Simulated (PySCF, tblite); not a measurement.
# C3H13AsB2O: geometry, infrared bands and NMR shifts, part 2 of 2

tblite 0.8.0 and PySCF 2.14.0. Atoms count from 0. Earlier steps stand in the parts before.

## (3) Harmonic vibrations with GFN2-xTB

Job settings and geometry (Å):

```
{"job": {"kind": "ir", "xc": "GFN2-xTB", "basis": "xTB"}, "charge": 0, "multiplicity": 1}
C     -2.378219     1.166916     0.770647
B     -1.238626     0.313581     0.102232
C     -1.337541    -1.245413    -0.030349
C      0.047800     1.056477    -0.460599
O      1.022741     0.190921    -1.031485
B      1.142308    -0.034828    -2.324431
As     2.373221    -0.834733     1.169676
H     -2.134146     2.217737     0.902785
H     -2.653231     0.761088     1.742388
H     -3.283239     1.115329     0.165541
H     -1.175125    -1.560481    -1.061120
H     -2.273090    -1.677121     0.315405
H     -0.523099    -1.702266     0.538757
H      0.548764     1.584900     0.363359
H     -0.239513     1.820757    -1.194223
H      1.962616    -0.812008    -2.637151
H      0.470207     0.517761    -3.124954
H      2.902400    -1.718334     0.097558
H      3.428331    -1.381703     2.107578
H      3.332290     0.232099     0.765957
```

The log of the run:

```text
mode    cm-1     km/mol
  1      27.1      0.17
  2      30.0      0.36
  3      57.7      0.16
  4      61.1      0.16
  5      80.6      0.25
  6      97.2      2.89
  7     111.0      4.23
  8     121.0     10.49
  9     186.3      0.50
 10     229.8      2.06
 11     238.7      1.04
 12     273.4      0.22
 13     295.9      0.08
 14     363.8      3.32
 15     399.9     10.22
 16     514.2      1.71
 17     672.6      0.44
 18     696.2      0.93
 19     716.9      0.06
 20     858.1      1.53
 21     866.0      0.59
 22     888.0    100.87
 23     894.5    201.50
 24     918.7      4.52
 25    1000.6     37.41
 26    1005.7    260.34
 27    1033.1    119.97
 28    1043.9     95.55
 29    1132.5    144.39
 30    1170.8     58.97
 31    1178.1    111.26
 32    1206.4      8.03
 33    1284.9     21.08
 34    1366.3    209.88
 35    1372.5     69.36
 36    1383.5     22.47
 37    1424.0     15.25
 38    1461.3      1.60
 39    1476.8      3.58
 40    1481.8      1.65
 41    1488.9      1.64
 42    1861.3    866.58
 43    1999.5    691.28
 44    2029.7    518.36
 45    2521.4    192.00
 46    2621.8    162.96
 47    2869.9     35.79
 48    2897.1     31.12
 49    2958.3     24.20
 50    3005.7     17.05
 51    3008.7     17.46
 52    3028.3     12.61
 53    3042.7     23.62
 54    3044.3     51.00
```

The strongest bands and the atoms that carry them (share of the mass-weighted mode):

```csv
cm⁻¹,km/mol,atoms
894,201.5,B1 29 %
1006,260.3,"H17 34 %, H19 33 %, H18 15 %"
1366,209.9,"B5 44 %, O4 36 %"
1861,866.6,H18 99 %
2000,691.3,H19 96 %
2030,518.4,H17 96 %
2521,192.0,H16 92 %
2622,163.0,H15 91 %
```

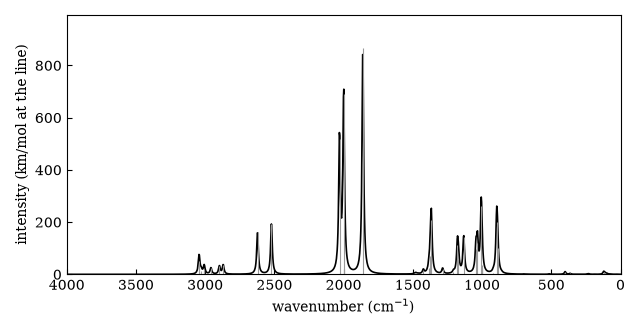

The infrared spectrum from these modes, unscaled. Lines are broadened to a width of 14 cm⁻¹ (Lorentzian).

The optimised geometry no longer has the bonds of the starting formula, so what follows describes that rearranged structure.

## (4) NMR shieldings: PBE0/pcSseg-1

The job, as its differences from that of step 3:

```diff
@@ -1,2 +1,2 @@
-{"job": {"kind": "ir", "xc": "GFN2-xTB", "basis": "xTB"}, "charge": 0, "multiplicity": 1}
+{"job": {"kind": "nmr", "xc": "PBE0", "basis": "pcSseg-1"}, "charge": 0, "multiplicity": 1}
 C     -2.378219     1.166916     0.770647
```

Method: GIAO PBE0/pcSseg-1 NMR shielding, non-relativistic, gas phase.

The log of the run:

```text
coarse grid: 70552 points
cycle   1  E = -2482.0035297198  dE = -4.757e-01  |g| = 9.216e-01  |ddm| = 3.692e+00
cycle   2  E = -2481.9092862084  dE =  9.424e-02  |g| = 1.060e+00  |ddm| = 1.276e+00
cycle   3  E = -2482.0925424044  dE = -1.833e-01  |g| = 2.879e-01  |ddm| = 9.478e-01
cycle   4  E = -2482.1063779956  dE = -1.384e-02  |g| = 5.809e-02  |ddm| = 1.934e-01
cycle   5  E = -2482.1069547623  dE = -5.768e-04  |g| = 1.036e-02  |ddm| = 5.327e-02
cycle   6  E = -2482.1069819536  dE = -2.719e-05  |g| = 1.766e-03  |ddm| = 1.252e-02
cycle   7  E = -2482.1069826630  dE = -7.094e-07  |g| = 4.844e-04  |ddm| = 2.166e-03
final grid: 150160 points
cycle   8  E = -2482.1069999469  dE = -7.892e-08  |g| = 5.391e-04  |ddm| = 2.223e-03
cycle   9  E = -2482.1069999300  dE =  1.686e-08  |g| = 6.185e-04  |ddm| = 1.004e-03
cycle  10  E = -2482.1070000080  dE = -7.800e-08  |g| = 7.206e-05  |ddm| = 5.243e-04
cycle  11  E = -2482.1070000089  dE = -9.277e-10  |g| = 1.615e-05  |ddm| = 5.600e-05
converged SCF energy = -2482.1070000089

GIAO shielding tensors (ppm)
atom      isotropic    diamagn.    paramagn.     s11        s22        s33       span
  0 C      175.909     252.674     -76.765    153.510    185.906    188.311     34.801
  1 B       11.066     188.771    -177.706    -51.722    -33.691    118.611    170.333
  2 C      171.459     253.889     -82.430    146.929    179.433    188.016     41.087
  3 C      105.122     249.323    -144.200     74.441     84.197    156.730     82.289
  4 O      102.222     400.004    -297.782   -130.277    101.492    335.451    465.728
  5 B       56.112     197.564    -141.452     25.670     41.661    101.006     75.336
  6 As    1961.520    2875.751    -914.232   1864.920   1988.978   2030.661    165.741
  7 H       30.904      30.724       0.180     27.039     30.049     35.623      8.583
  8 H       30.678      29.857       0.822     27.250     28.904     35.881      8.631
  9 H       30.970      28.807       2.164     27.100     28.746     37.066      9.966
 10 H       30.859      32.199      -1.340     26.031     30.978     35.568      9.537
 11 H       30.606      30.754      -0.147     26.855     29.156     35.807      8.952
 12 H       30.149      31.828      -1.679     24.444     29.221     36.783     12.339
 13 H       26.713      31.350      -4.636     22.390     25.789     31.960      9.570
 14 H       27.130      31.322      -4.192     23.382     27.125     30.883      7.500
 15 H       26.712      32.184      -5.473     25.320     25.787     29.028      3.708
 16 H       26.603      31.693      -5.089     25.051     26.237     28.522      3.472
 17 H       29.456      30.355      -0.899     21.962     25.019     41.387     19.425
 18 H       29.658      28.303       1.355     22.216     23.169     43.589     21.373
 19 H       29.627      29.852      -0.224     22.472     25.031     41.379     18.907
```

Run time: 75 s. Hardware: 1 thread of Intel Xeon at 2.70GHz, shared host; peak memory 0.95 GiB.

Shifts follow as δ = σ(reference) − σ, with reference shieldings (ppm) from runs at the same level and on the same kind of geometry: 1H TMS 31.72, 13C TMS 186.9, 17O H2O 336.1, 11B BF3·OEt2 100.1, 75As AsH3 1989. The references are single molecules in the gas phase, so shifts against H2O, NH3, PH3, H3PO4 or CFCl3 are not on the usual liquid scales and can be off by tens of ppm. Shifts against hydride references such as AlH4− lie on their own scale. Each atom is listed at this fixed geometry, with no averaging over motion; a spectrum would average atoms that exchange fast.

```
atoms  σ (ppm)  δ (ppm)
   C3    105.1     81.8
   C2    171.5     15.5
   C0    175.9     11.0
  H16    26.60     5.11
  H15    26.71     5.01
  H13    26.71     5.00
  H14    27.13     4.59
  H17    29.46     2.26
  H19    29.63     2.09
  H18    29.66     2.06
  H12    30.15     1.57
  H11    30.61     1.11
   H8    30.68     1.04
  H10    30.86     0.86
   H7    30.90     0.81
   H9    30.97     0.75
   B1     11.1     89.0
   B5     56.1     44.0
   O4    102.2    233.9
  As6     1962       27
```

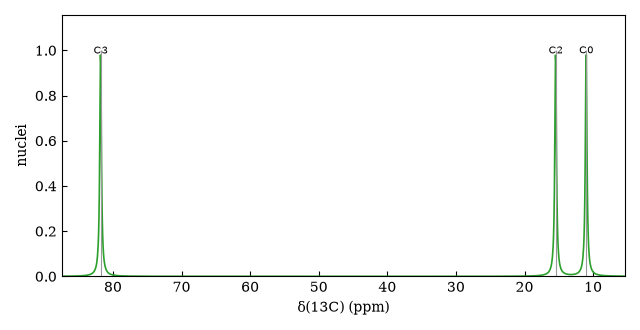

13C lines at the computed shifts, without couplings. Lines are broadened to a width of 0.28 ppm (Lorentzian).

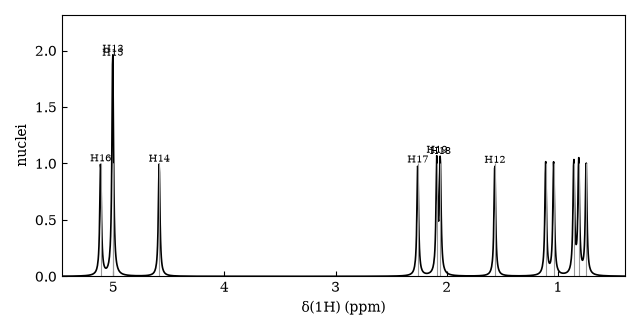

1H lines at the computed shifts, without couplings. Lines are broadened to a width of 0.02 ppm (Lorentzian).

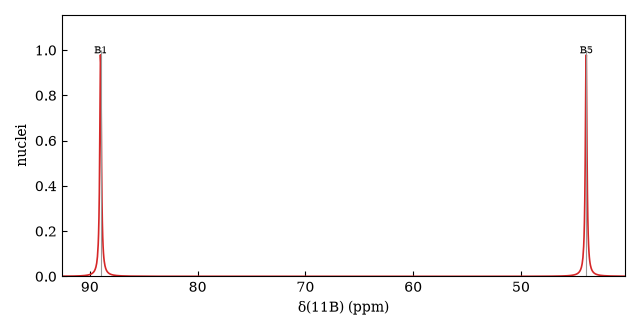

11B lines at the computed shifts, without couplings. Lines are broadened to a width of 0.18 ppm (Lorentzian).

The run also stored atomic charges by several schemes (e):

```csv
atoms,Mulliken,IAO,Hirshfeld,ESP fit
C0,-0.51,-0.58,-0.19,-0.79
B1,0.41,0.35,0.21,0.72
C2,-0.50,-0.57,-0.20,-0.79
C3,-0.10,-0.20,-0.06,-0.50
O4,-0.50,-0.34,-0.12,-0.01
B5,0.24,0.12,0.15,0.24
As6,-0.16,0.08,0.10,-0.09
```

IAO charges:

C0 -0.58; B1 0.35; C2 -0.57; C3 -0.20; O4 -0.34; B5 0.12; As6 0.08; H7 0.14; H8 0.17; H9 0.17; H10 0.16; H11 0.14; H12 0.17; H13 0.16; H14 0.15; H15 0.00; H16 -0.02; H17 -0.02; H18 -0.05; H19 -0.02

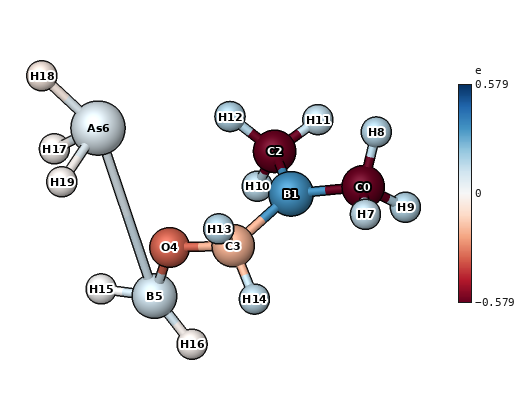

IAO charges, as colours on the atoms.

Mayer bond orders: C0–B1 1.06, B1–C2 1.07, B1–C3 0.99, C3–O4 0.81, O4–B5 1.28, B5–As6 0.00.

The fields below are evaluated on a grid from the run's orbitals.

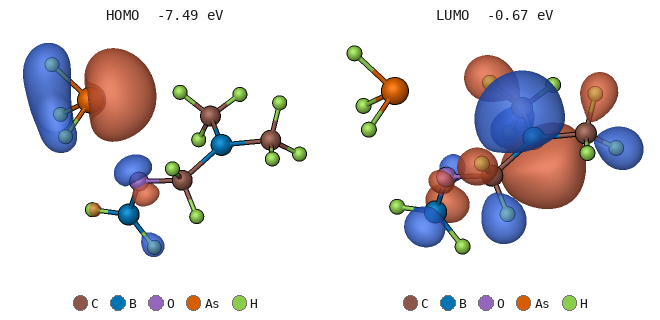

PBE0/pcSseg-1 orbitals near the gap, drawn at the value that encloses 70 % of each; the two colours are the two signs.

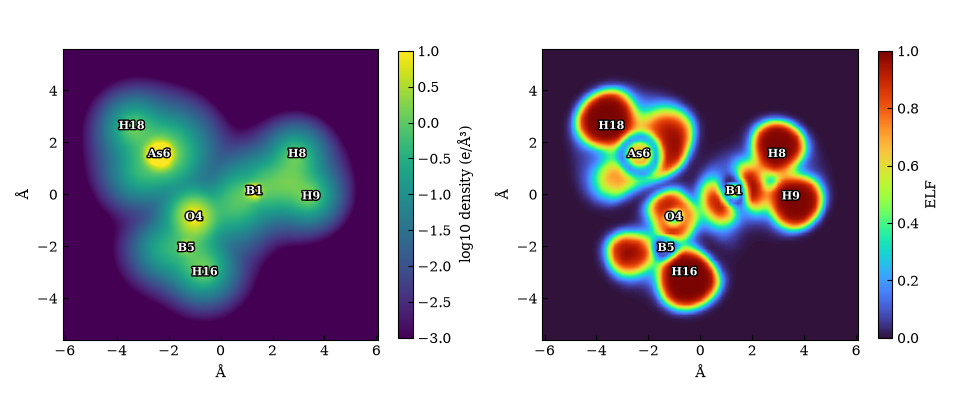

Density (left) and ELF (right) in a plane through or near 8 of the atoms.

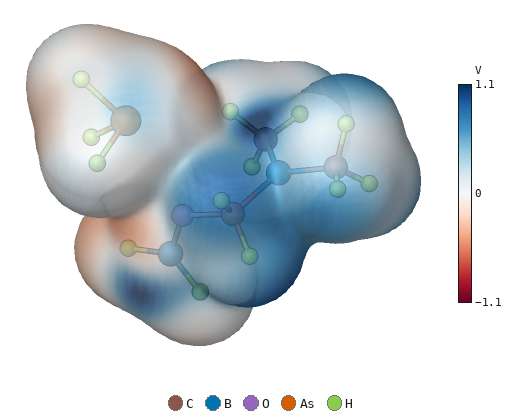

Electrostatic potential on the surface of density 0.002 e/bohr³; red is low, blue high. It runs from -0.40 V near O4 to 1.10 V near B1.

## (5) Summary of results

The summary covers parts 1 to 2.

```
                                   quantity                                                                             value
  strongest single infrared mode (GFN2-xTB)                                                             1861 cm⁻¹, 867 km/mol
               zero-point energy (GFN2-xTB)                                                                     94.3 kcal/mol
     13C shifts against TMS (PBE0/pcSseg-1)                                                              81.8, 15.5, 11.0 ppm
      1H shifts against TMS (PBE0/pcSseg-1)  5.11, 5.01, 5.00, 4.59, 2.26, 2.09, 2.06, 1.57, 1.11, 1.04, 0.86, 0.81, 0.75 ppm
11B shifts against BF3·OEt2 (PBE0/pcSseg-1)                                                                    89.0, 44.0 ppm
     17O shifts against H2O (PBE0/pcSseg-1)                                                                         233.9 ppm
   75As shifts against AsH3 (PBE0/pcSseg-1)                                                                            27 ppm
      surface potential, least and greatest                                                                -0.40 V and 1.10 V
```

**Reading.** Over 288 steps the energy fell by 2.903 eV; of the close pairs, B5–As6 changed most, 2.055 to 3.790 Å. All 54 modes are real, so the xTB geometry is a minimum. The strongest single mode, at 1861 cm⁻¹, moves mainly H18. GFN2-xTB is a fitted tight-binding method: band positions and strengths are rough. Its intensities can rank the bands wrongly. The structure rearranged or came apart on optimisation; the results belong to the end geometry, not to the formula as drawn. Shifts at one fixed geometry are not the observed spectrum, which averages over the motion. At PBE0/pcSseg-1: Shielding is most anisotropic at O4 (span 466 ppm, paramagnetic term -298 ppm). By nearest atom (PBE0/pcSseg-1), the HOMO sits on As6 55 %; H18 14 % and the LUMO on B1 51 %; H9, H12, H14 about 6 % each. Spin-orbit coupling is left out, which matters for shieldings and couplings at and beside the heavy atoms.
